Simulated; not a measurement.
# Bond angles in NaFeSi₂O₆ glass

A NaFeSi₂O₆ glass at 2.81 g/cm³. 180 atoms were held at 4500 K as a melt, then quenched to 300 K at 20 K/ps, with the pair potential of Pedone and co-workers (2006). After that cell and atoms were relaxed with PBE, which took the density from 2.76 to 2.81 g/cm³.

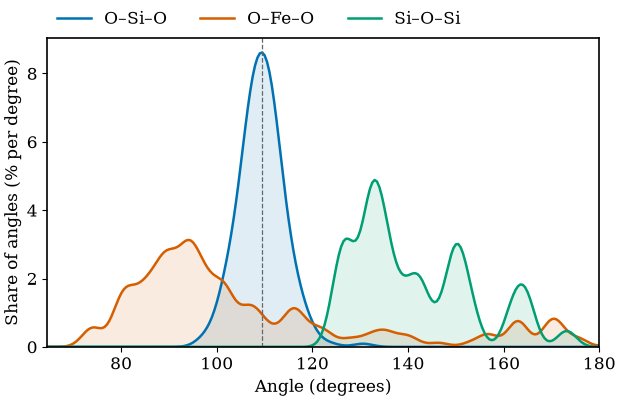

The O–Si–O angles average 109.4° with a standard deviation of 4.6°; every Si atom has four neighbours, and a regular tetrahedron has 109.5° (dashed). The O–Fe–O angles average 106.8° with a standard deviation of 26.4°; 12 of the 18 Fe atoms have five neighbours, 4 four and 2 six, counted to 2.5 Å. The Si–O–Si angles average 141.3° with a standard deviation of 12.6°. The curves are smoothed by 2°.

Values given without a source come from calculations.

Run time: 58 min on 16 threads of Arm Neoverse V1, shared host (cell relaxation, PBE, spin-polarised, NaFeSi2O6, 180 atoms, k-mesh 1×1×1, cutoff 420 eV).
